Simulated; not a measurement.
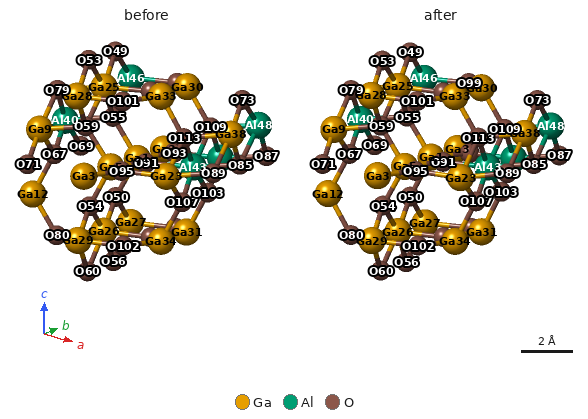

The structure of solid Ga39Al9O72 (a generated structure) before (left) and after (right) a relaxation, at one scale.

A ball-and-stick model of the atoms within 5.0 Å of the atom that moves most (axes of the cell of the calculation), seen slightly off an axis.

Level of theory: DFT, PBEsol, PAW, plane waves. Set-up: plane-wave cutoff 420 eV; k-point mesh 1 × 1 × 1; mesh shifted by (0.25, 0.25, 0.25); no spin polarisation; cell relaxed at fixed alpha, beta, gamma; force threshold 0.03 eV/Å; at most 80 steps.

Q: What changed between the two?

A: An O atom moves most relative to the cell: 0.13 Å along [3 1 2]. By element the largest moves are O 0.13 Å, Ga 0.07 Å, Al 0.07 Å. Cell: a 12.189 → 12.185 Å (0.0 %), b 9.069 → 9.060 Å (−0.1 %), c 11.554 → 11.552 Å (0.0 %). Volume −0.2 %. Some distances before and after: Al–O 1.986 → 1.879 Å, Ga–O 2.021 → 2.129 Å, Ga–O 1.749 → 1.840 Å, Al–O 2.083 → 1.992 Å. Among the angles between lasting bonds that change: Ga–O–Ga 116.4° → 109.5°, O–Ga–O 115.5° → 109.4°, Ga–O–Al 119.7° → 124.5°. The space group stays P1 (No. 1). Over 4 accepted moves (5 points after the start) the energy falls by 23.1 meV per atom. The largest force component goes from 2.3 to 0.0046 eV/Å. The pressure goes from 1.03 to 0.00 GPa. The SCF was repeated once at an unchanged geometry on a basis and grid sized afresh for the cell, which shifted the energy by 0.1 meV per atom at most. Cost: 12 s on 1 × NVIDIA H100 80GB HBM3 with 4 threads of AMD EPYC 7R13 Processor, peak memory 1.7 GiB.
